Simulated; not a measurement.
# The perfect Ca wire of staggered 6-rings about a central row, part 2 of 3

Wanted: the relaxed geometry and the bands of the Ca wire of staggered 6-rings about a central row.

DFT PBE, plane waves, PAW; relaxation of a wire's period (the session's first sound run).

So far. Step 2 (Relaxing the period): The cell's length comes to 6.812 Å with spin left out.

### Step 3. The perfect wire

This step: DFT PBE, plane waves, PAW; bands of a perfect wire.

At the relaxed period the bands are computed along the axis; those that cross an energy going forward count the channels that a perfect wire would open there.

File input.yaml:

```yaml
crystal:
  lattice:
    - [14.578, 0.0, 0.0]
    - [0.0, 14.578, 0.0]
    - [0.0, 0.0, 6.811508591]
  atoms:
    - { symbol: Ca, position: [0.247330273, 0.5, 0.0] }
    - { symbol: Ca, position: [0.372690417, 0.720564058, 0.0] }
    - { symbol: Ca, position: [0.372690417, 0.279435942, 0.0] }
    - { symbol: Ca, position: [0.627309583, 0.720564058, 0.0] }
    - { symbol: Ca, position: [0.627309583, 0.279435942, 0.0] }
    - { symbol: Ca, position: [0.752669727, 0.5, 0.0] }
    - { symbol: Ca, position: [0.5, 0.5, 0.25] }
    - { symbol: Ca, position: [0.279435942, 0.627309583, 0.5] }
    - { symbol: Ca, position: [0.279435942, 0.372690417, 0.5] }
    - { symbol: Ca, position: [0.5, 0.752669727, 0.5] }
    - { symbol: Ca, position: [0.5, 0.247330273, 0.5] }
    - { symbol: Ca, position: [0.720564058, 0.627309583, 0.5] }
    - { symbol: Ca, position: [0.720564058, 0.372690417, 0.5] }
    - { symbol: Ca, position: [0.5, 0.5, 0.75] }
kpoints:
  mp_grid: { grid: [1, 1, 12] }
  band_path: { path: ["Γ", Z], npoints: 50 }
scf:
  occupations: { method: fermi_dirac, width: 0.05 }
hamiltonian:
  xc: pbe
output:
  dos: { e_range: [-5, 4] }
  write_potential: true
  write_density: true
  volumetric_format: npy
  elf: true
```

Command:

```console
$ dft run input.yaml --threads 8 --pin off --max-ram 16384MiB --backend cpu --events-out ev --progress --plain --runs-dir out
```

Numbers of over 12 decimals in the logs are rounded to 6 here.

Log:

```text
[...]
Crystal: 14 atoms, lattice volume = 1447.569 Å³
Basis set: ecut = 420 eV, 28291 PW (Γ)
Bands: 84, of which v1, the nominal top of the filled ones, is band 70 counted from 1 (69 counted from 0)
Symmetry: 16 space group operations
[...]
k-points: 7 of 12
[...]
SCF iter   1: F=—  HF=-25429.408478 eV  |F-HF|=—  |Δ(HF+E_count)|=         —  Δρ=2.96e-3  dr2=2.26e0  ethr=1.77e-3  ⟨swp⟩=15.7  Hψ=3445  notcnv=0
[...]
SCF iter   9: F=-25429.207051 eV  HF=-25429.207051 eV  |F-HF|=1.59e-8  |Δ(HF+E_count)|=   1.41e-7  Δρ=1.16e-6  dr2=3.79e-8  ethr=7.14e-11  ⟨swp⟩=11.9  Hψ=1790  notcnv=0
SCF 1 converged in 9 iterations: F = -25429.207051 eV  dr2 = 3.79e-8
[...]
NSCF: frozen V_eff on 51 k-points
WARN: The output density's exchange-correlation potential varies sharply where the density is thin. Do not read a vacuum level from v_tot or v_xc, or from such a field of the output density. On a cell that repeats whose density bears no net charge and no dipole along the vacuum's axis use v_es (v_loc + v_h of the components); under efield.dipole_correction with no amplitude use v_es + v_field, which holds any externa [...]
SCF converged after 9 iterations
Free energy (F): -25429.207051 eV
[...]
Internal energy: -25429.041190 eV  (E = F + TS)
E sigma→0 (E₀):  -25429.124121 eV
Entropy (-TS):   -0.165861 eV (-11.847 meV/atom)
Fermi energy:    0.570725 eV
[...]
--- Band table (eV; the first three rows and the last of 7) ---
  k-point 0: bands = [... 66 lower, 0.2073, 0.2073, 0.5362, 0.5362, 0.6463, 0.6463, 0.9008, 0.9480, ... 10 higher]
  k-point 1: bands = [... 66 lower, 0.1858, 0.2062, 0.5416, 0.5416, 0.7489, 0.7489, 0.8523, 0.8573, ... 10 higher]
  k-point 2: bands = [... 66 lower, 0.2132, 0.4470, 0.5580, 0.5580, 0.6333, 0.6468, 0.9237, 0.9237, ... 10 higher]
  k-point 6: bands = [... 66 lower, -0.1580, -0.1580, 0.3633, 0.3633, 0.7409, 0.7409, 0.7518, 0.7518, ... 10 higher]
```

It took 69 s on 8 threads of Arm Neoverse N1, shared host; peak memory 5.8 GiB.

Reading the cycles: dr2 is the Hartree energy of the density residual (eV), the measure of convergence; HF is the Harris–Foulkes estimate of the energy, which meets the free energy F at convergence.

This step gave:

```yaml
band_gap: 0 eV
```

Electronic bands along the path, in eV, zero at the Fermi level:

```csv
point,band 67,band 68,band 69,band 70,band 71,band 72,band 73,band 74
Γ,-0.36,-0.36,-0.03,-0.03,0.08,0.08,0.33,0.38
Z,-0.73,-0.73,-0.21,-0.21,0.17,0.17,0.18,0.18
```

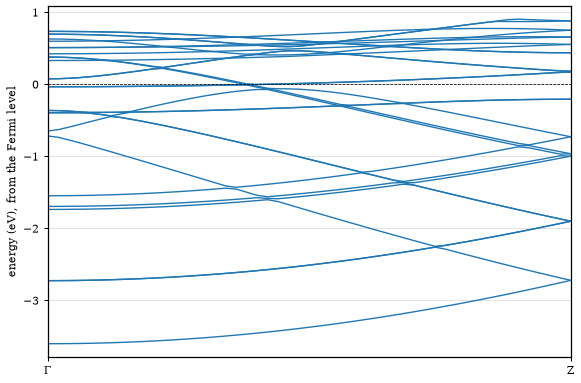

Electronic bands along the path.

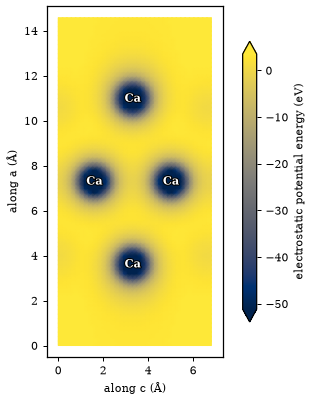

Electrostatic potential energy in the ca plane at fractional y = 0.500, with atoms of Ca within 0.2 Å of it. With pseudopotentials it is smooth inside the atoms' cores, unlike the true potential. The map starts off the cell's origin, so that atoms lie inside it.

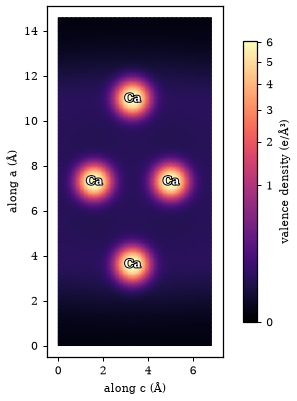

Valence density in the ca plane at fractional y = 0.500, with atoms of Ca within 0.2 Å of it. It is the smooth field of the valence electrons, not physical close to the nuclei. The map starts off the cell's origin, so that atoms lie inside it. The colour scale is stretched toward low values.

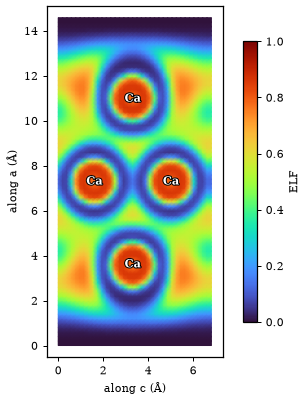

ELF in the ca plane at fractional y = 0.500, with atoms of Ca within 0.2 Å of it. It is the smooth field of the valence electrons, not physical close to the nuclei. The map starts off the cell's origin, so that atoms lie inside it.

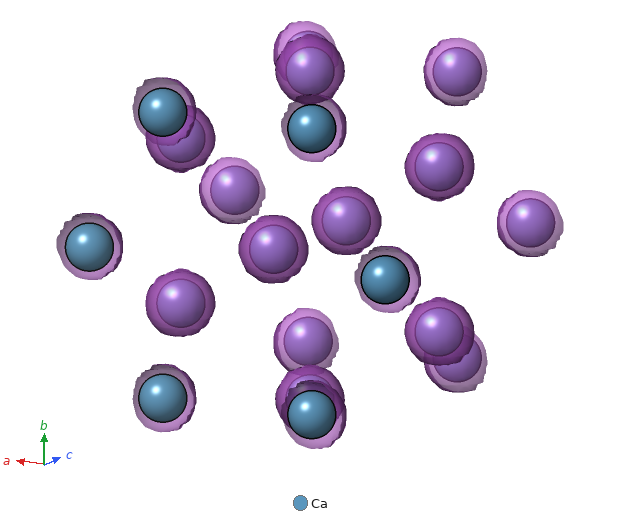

Surface of ELF = 0.79.

Between Γ and Z the bands cross the Fermi level 4 times, so a perfect wire would conduct at least 4 G₀, with spin left out.

### Step 4. Another level of theory, k-mesh 1×1×9

This step: DFT LDA, plane waves, PAW; bands of a perfect wire at the PBE geometry.

The atoms stay at the PBE geometry and the functional changes. At fixed atoms LDA and the gradient-corrected functionals usually give like bands; this run checks that. Against the first PBE run of this kind, the mesh along the wire has 9 points against 12.

input.yaml, as its differences from that of step 3:

```diff
@@ -21,3 +21,3 @@
 kpoints:
-  mp_grid: { grid: [1, 1, 12] }
+  mp_grid: { grid: [1, 1, 9] }
   band_path: { path: ["Γ", Z], npoints: 50 }
@@ -26,8 +26,2 @@
 hamiltonian:
-  xc: pbe
-output:
-  dos: { e_range: [-5, 4] }
-  write_potential: true
-  write_density: true
-  volumetric_format: npy
-  elf: true
+  xc: lda
```

Log:

```text
[...]
Crystal: 14 atoms, lattice volume = 1447.569 Å³
Basis set: ecut = 420 eV, 28291 PW (Γ)
Bands: 84, of which v1, the nominal top of the filled ones, is band 70 counted from 1 (69 counted from 0)
Symmetry: 16 space group operations
[...]
k-points: 5 of 9
[...]
SCF iter   1: F=—  HF=-24808.771822 eV  |F-HF|=—  |Δ(HF+E_count)|=         —  Δρ=3.62e-3  dr2=1.89e0  ethr=1.77e-3  ⟨swp⟩=16.0  Hψ=2473  notcnv=0
[...]
SCF iter   9: F=-24808.602711 eV  HF=-24808.602712 eV  |F-HF|=9.16e-9  |Δ(HF+E_count)|=   4.53e-8  Δρ=8.28e-7  dr2=1.76e-8  ethr=7.14e-11  ⟨swp⟩=12.2  Hψ=1290  notcnv=0
SCF 1 converged in 9 iterations: F = -24808.602711 eV  dr2 = 1.76e-8
[...]
SCF converged after 9 iterations
Free energy (F): -24808.602711 eV
[...]
Internal energy: -24808.447918 eV  (E = F + TS)
E sigma→0 (E₀):  -24808.525315 eV
Entropy (-TS):   -0.154793 eV (-11.057 meV/atom)
Fermi energy:    0.426766 eV
[...]
--- Band table (eV; the first three rows and the last of 5) ---
  k-point 0: bands = [... 66 lower, 0.0331, 0.0331, 0.4126, 0.4126, 0.5190, 0.5190, 0.7098, 0.7923, ... 10 higher]
  k-point 1: bands = [... 66 lower, 0.0454, 0.1176, 0.4205, 0.4205, 0.6250, 0.6352, 0.6511, 0.6511, ... 10 higher]
  k-point 2: bands = [... 66 lower, 0.0816, 0.2941, 0.3135, 0.3138, 0.4451, 0.4451, 0.7652, 0.8353, ... 10 higher]
  k-point 4: bands = [... 66 lower, -0.3931, -0.1592, 0.1637, 0.1637, 0.5534, 0.5534, 0.6456, 0.6456, ... 10 higher]
```

Elapsed: 58 s, on 8 threads; peak memory 5.6 GiB.

Numbers from this step:

```
energy at zero smearing : -24808.5253 eV
```

Electronic bands along the path, in eV, zero at the Fermi level:

```
point  band 67  band 68  band 69  band 70  band 71  band 72  band 73  band 74
    Γ    -0.39    -0.39    -0.01    -0.01     0.09     0.09     0.28     0.37
    Z    -0.75    -0.75    -0.26    -0.26     0.16     0.16     0.17     0.17
```

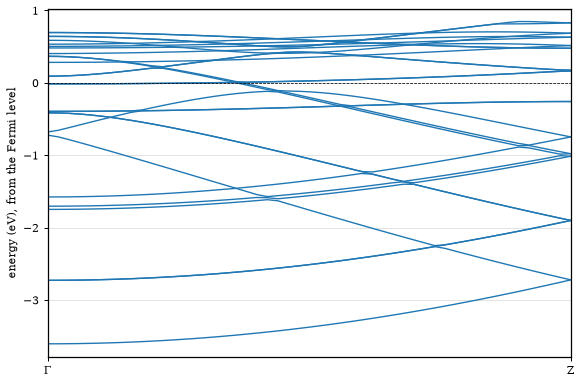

Electronic bands along the path.

Bands cross the Fermi level, as under PBE at the relaxed period.

### Step 5. Levels at the same atoms, k-mesh 1×1×9

This step: DFT PBEsol, plane waves, PAW; bands of a perfect wire at the PBE geometry.

The atoms stay at the PBE geometry and the functional changes. At fixed atoms LDA and the gradient-corrected functionals usually give like bands; this run checks that. Against the first PBE run of this kind, the mesh along the wire has 9 points against 12.

input.yaml, as its differences from that of step 4:

```diff
@@ -26,2 +26,2 @@
 hamiltonian:
-  xc: lda
+  xc: pbesol
```

Log:

```text
[...]
Crystal: 14 atoms, lattice volume = 1447.569 Å³
Basis set: ecut = 420 eV, 28291 PW (Γ)
Bands: 84, of which v1, the nominal top of the filled ones, is band 70 counted from 1 (69 counted from 0)
Symmetry: 16 space group operations
[...]
k-points: 5 of 9
[...]
--- Band table (eV; the first three rows and the last of 5) ---
  k-point 0: bands = [... 66 lower, 0.1622, 0.1622, 0.4965, 0.4965, 0.6080, 0.6080, 0.8500, 0.9103, ... 10 higher]
  k-point 1: bands = [... 66 lower, 0.1545, 0.2528, 0.5062, 0.5062, 0.7490, 0.7572, 0.7650, 0.7650, ... 10 higher]
  k-point 2: bands = [... 66 lower, 0.2006, 0.4186, 0.4368, 0.4639, 0.5356, 0.5356, 0.9057, 0.9366, ... 10 higher]
  k-point 4: bands = [... 66 lower, -0.2742, -0.0407, 0.3135, 0.3135, 0.6599, 0.6599, 0.7618, 0.7618, ... 10 higher]
[key lines of the parts left out:]
SCF converged after 8 iterations
Free energy (F): -25104.805546 eV
Fermi energy:    0.525377 eV
```

Elapsed: 58 s, on 8 threads; peak memory 5.6 GiB.

### Step 6. Levels at the same atoms, cutoff 500 eV, k-mesh 1×1×9

This step: DFT r2SCAN, plane waves, PAW; bands of a perfect wire at the PBE geometry.

The atoms stay at the PBE geometry and the functional changes. r2SCAN also reads the kinetic-energy density; it often gives larger moments and wider gaps than PBE, at a higher cost. Against the first PBE run of this kind, the cutoff is 500 eV against 420 and the mesh along the wire has 9 points against 12.

input.yaml, as its differences from that of step 5:

```diff
@@ -26,2 +26,2 @@
 hamiltonian:
-  xc: pbesol
+  xc: r2scan
```

Log:

```text
[...]
Crystal: 14 atoms, lattice volume = 1447.569 Å³
Basis set: ecut = 500 eV, 36801 PW (Γ), exchange–correlation on 432×432×200 points (64 copies of the dense FFT grid, shifted against one another)
Bands: 84, of which v1, the nominal top of the filled ones, is band 70 counted from 1 (69 counted from 0)
Symmetry: 16 space group operations
[...]
k-points: 5 of 9
[...]
--- Band table (eV; the first three rows and the last of 5) ---
  k-point 0: bands = [... 66 lower, 0.2491, 0.2491, 0.4552, 0.4552, 0.5712, 0.5712, 0.9227, 0.9580, ... 10 higher]
  k-point 1: bands = [... 66 lower, 0.1426, 0.3175, 0.4693, 0.4693, 0.7961, 0.8050, 0.8050, 0.8060, ... 10 higher]
  k-point 2: bands = [... 66 lower, 0.2122, 0.4530, 0.4740, 0.5119, 0.5119, 0.5826, 0.9548, 0.9956, ... 10 higher]
  k-point 4: bands = [... 66 lower, -0.2855, -0.0281, 0.4122, 0.4122, 0.6805, 0.6805, 0.8096, 0.8096, ... 10 higher]
[key lines of the parts left out:]
SCF converged after 9 iterations
Free energy (F): -25495.863288 eV
Fermi energy:    0.528443 eV
```

Elapsed: 2 min, on 8 threads; peak memory 8.6 GiB; 16 min of CPU time.

Bands cross the Fermi level, as under PBE at the relaxed period.

(Part 2 of 3 ends here.)

[Logs are printed without paths, hosts, clocks, repeated set-up lines and the standing remarks that a program may print on its own settings, such as how far it seeks lower states.]

[Hosts, paths, dates, database ids (printed as entryN), source tags and the programs' standing remarks are cut or masked in the printed files.]
